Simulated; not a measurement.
**YbAg: 7 runs along one coordinate**

System: YbAg (2 atoms in the cell).
Method: DFT PBEsol, scalar-relativistic, plane waves, PAW, no spin polarisation.

The 7 runs differ only in the geometry, by a strain of the cell at fixed fractional positions. Against run 4, the strain is εxx = −0.94 η, εxy = η, εxz = η, εyy = −0.94 η, εyz = η and εzz = −0.94 η. The structure was built on a prototype by a generator; it need not be a known phase.

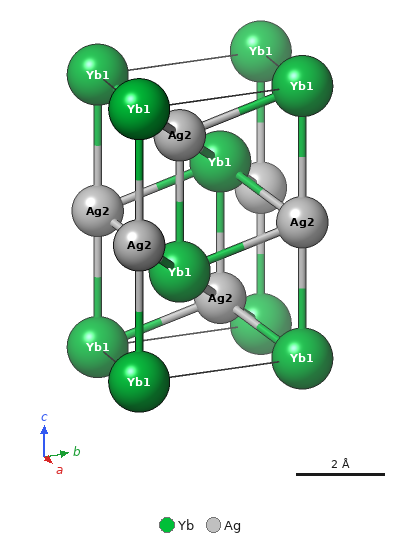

Figure 1. The structure of run 4 (ball-and-stick view of the cell 3 times as large as that of the calculation, set on its symmetry axes, seen slightly off an axis; atoms are numbered from 1 in the order of the input).

### Input of run 4
```yaml
crystal:
  lattice:
    - [3.5322270926, 0.0491829089, 0.0491829089]
    - [0.0491829089, 3.5322270926, 0.0491829089]
    - [0.0491829089, 0.0491829089, 3.5322270926]
  atoms:
    - { symbol: Yb, position: [0.0, 0.0, 0.0] }
    - { symbol: Ag, position: [0.5, 0.5, 0.5] }
basis:
  ecutwfc: 420
kpoints:
  mp_grid: { grid: [12, 12, 12] }
hamiltonian:
  xc: pbesol
scf:
  occupations: { method: gaussian, width: 0.15 }
output:
  forces: true
  stress: true
  eigenvalues: true
```

Command:
```bash
dft run input.yaml --threads 2 --pin off --max-ram 5120MiB --backend cpu --events-out ev --progress --plain --runs-dir out
```

Run 6 differs from it as follows:
```diff
-    - [3.5322270926, 0.0491829089, 0.0491829089]
-    - [0.0491829089, 3.5322270926, 0.0491829089]
-    - [0.0491829089, 0.0491829089, 3.5322270926]
+    - [3.442803622, 0.1475487267, 0.1475487267]
+    - [0.1475487267, 3.442803622, 0.1475487267]
+    - [0.1475487267, 0.1475487267, 3.442803622]
```

### Results, with one run withheld

| run | strain parameter η (%) | free energy per atom, from the lowest run given (meV) | pressure (GPa) |
| --- | --- | --- | --- |
| 1 | −6.9560 | 127.74 | −4.21 |
| 2 | −5.5648 | 71.64 | −3.77 |
| 3 | −2.7824 | 0.00 | −1.78 |
| 4 | 0.0000 | 1.31 | 2.43 |
| 5 | 1.3912 | 40.12 | 5.74 |
| 6 | 2.7824 | ? | ? |
| 7 | 4.1736 | 223.38 | 15.74 |

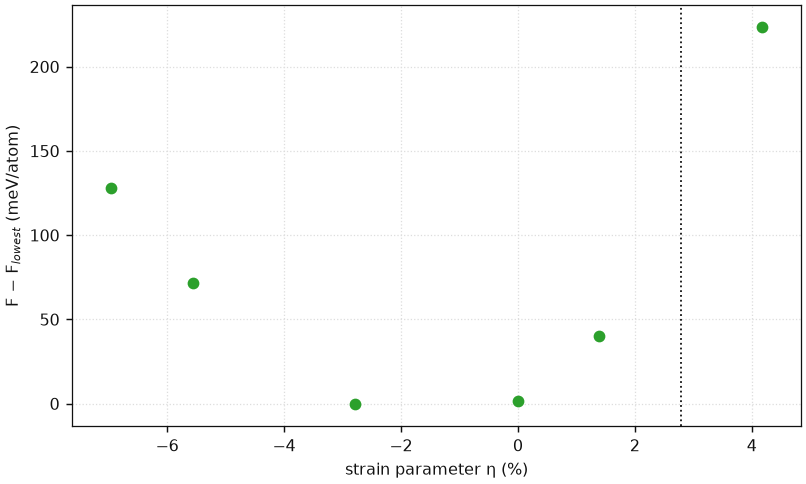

Figure 2. Free energy per atom of the runs given; the dotted line marks run 6.

What should run 6 give?

A cubic polynomial in the coordinate, fitted to the 6 runs given, misses them by at most 1.36 meV per atom. With x = η + 1.6231, it reads F = −11.421 − 2.699 x + 5.8405 x² + 0.27703 x³ (meV per atom). At run 6 it gives 113.73 meV per atom, and the run itself gives 111.92. The fit has its minimum at η = −1.3957 %. So low a polynomial doesn't follow these energies more closely.

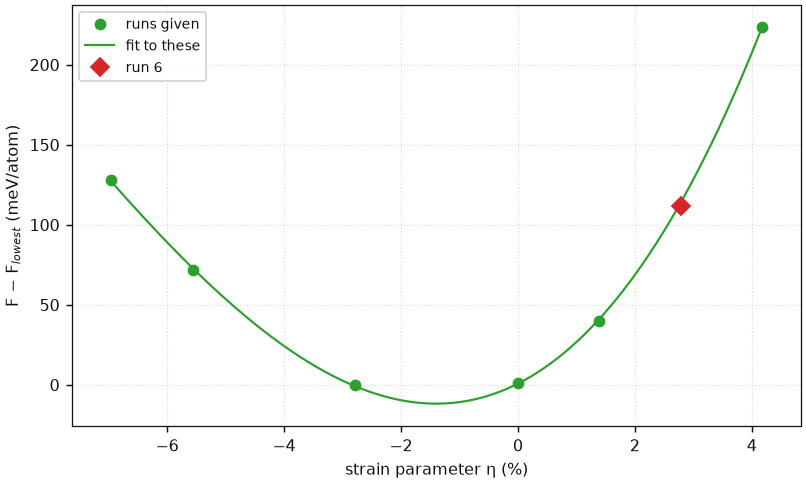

Figure 3. The fit and the withheld run.

### Output, shortened to warnings, some set-up lines, iterations and results (run 6)
```
Basis set: ecut = 420 eV, 799 PW (Γ), exchange–correlation on 48×48×48 points (8 copies of the dense FFT grid, shifted against one another)
Symmetry: 12 space group operations
k-points: 189 of 1728
Initial density: superposition of atomic densities (neutral atoms: chi_scale 0, normalization atom), corrected by the library's trained network
[...]
SCF iter   1: F=—  HF=-21199.166858 eV  |F-HF|=—  |Δ(HF+E_count)|=         —  Δρ=9.12e-3  dr2=3.67e-2  ethr=1.77e-3  ⟨swp⟩=5.3  Hψ=22920  notcnv=0
SCF iter   2: F=—  HF=-21199.160962 eV  |F-HF|=—  |Δ(HF+E_count)|=   5.90e-3  Δρ=3.44e-3  dr2=6.08e-3  ethr=8.53e-5  ⟨swp⟩=1.7  Hψ=7968  notcnv=0
SCF iter   3: F=—  HF=-21199.159833 eV  |F-HF|=—  |Δ(HF+E_count)|=   1.13e-3  Δρ=7.71e-4  dr2=3.85e-4  ethr=1.41e-5  ⟨swp⟩=1.9  Hψ=6685  notcnv=0  defer=2
SCF iter   4: F=—  HF=-21199.159793 eV  |F-HF|=—  |Δ(HF+E_count)|=   3.97e-5  Δρ=3.11e-4  dr2=2.37e-5  ethr=8.94e-7  ⟨swp⟩=2.0  Hψ=7510  notcnv=0  defer=3
SCF iter   5: F=—  HF=-21199.159804 eV  |F-HF|=—  |Δ(HF+E_count)|=   1.07e-5  Δρ=1.54e-4  dr2=8.93e-6  ethr=5.50e-8  ⟨swp⟩=2.1  Hψ=7578  notcnv=0  defer=3
SCF iter   6: F=—  HF=-21199.159804 eV  |F-HF|=—  |Δ(HF+E_count)|=   2.09e-8  Δρ=3.92e-5  dr2=6.77e-7  ethr=2.08e-8  ⟨swp⟩=2.0  Hψ=8646  notcnv=0  defer=3
SCF iter   7: F=—  HF=-21199.159804 eV  |F-HF|=—  |Δ(HF+E_count)|=   8.05e-8  Δρ=2.18e-5  dr2=2.18e-7  ethr=2.33e-10  ⟨swp⟩=8.3  Hψ=29317  notcnv=0
SCF iter   8: F=-21199.159804 eV  HF=-21199.159804 eV  |F-HF|=9.20e-9  |Δ(HF+E_count)|=   5.57e-8  Δρ=4.65e-6  dr2=8.24e-9  ethr=2.33e-10  ⟨swp⟩=5.6  Hψ=22409  notcnv=0
SCF 1 converged in 8 iterations: F = -21199.159804 eV  dr2 = 8.24e-9
SCF converged after 8 iterations
Free energy (F): -21199.159804 eV
Harris-Foulkes:  -21199.159804 eV  (|F-HF|=9.20e-9)
Internal energy: -21199.134489 eV  (E = F + TS)
E sigma→0 (E₀):  -21199.147146 eV
Entropy (-TS):   -0.025315 eV (-12.658 meV/atom)
Fermi energy:    17.266610 eV
--- Per-component energies (eV) ---
  E_band       = -93.181071
  E_kinetic    = 892.291314
  E_local      = -7547.789911  (includes V_loc(G=0)·N_el)
  E_nonlocal   = 626.674195
  E_hartree    = 3334.101964
  E_xc         = -350.590167
  E_vxc        = -443.556815  (∫ρ·V_xc dr)
  E_paw        = -11065.954375  (= ΣΔE_a)
  E_vpaw       = -289.002870  (= ΣTr[D̂ρ^β])
  E_aug_tail   = 0.000293  (compensation charges beyond the density's cutoff)
  E_ewald      = -7089.319735
  E_core_change = 1.451933  (= ΣΔE_core)
  E_smearing   = -0.025315  (= −TS)
  E_closure    = 0.000000  (closes the sum)
  Σ components = -21199.159804   (vs F -21199.159804, Δ=0.00e0)
--- Forces (eV/Å), atoms counted from 1 ---
  atom   1  Yb     0.00000000     0.00000000     0.00000000
  atom   2  Ag     0.00000000    -0.00000000     0.00000000
  max |Σ_I F_I| component: 1.68e-29 eV/Å
--- Stress (GPa, compression-positive) ---
       10.096538      -3.308833      -3.308833
       -3.308833      10.096538      -3.308833
       -3.308833      -3.308833      10.096538
  P = ⅓ Tr σ = 10.0965 GPa (100.965 kbar)
```

Run times: 7 timed runs behind this (PBEsol single point; inputs of 2 atoms) took 5.6 to 7.6 s of wall time each (median 6 s), on 2 threads of Arm Neoverse V1. The hosts were shared, so the times are rough. The program was a development build.
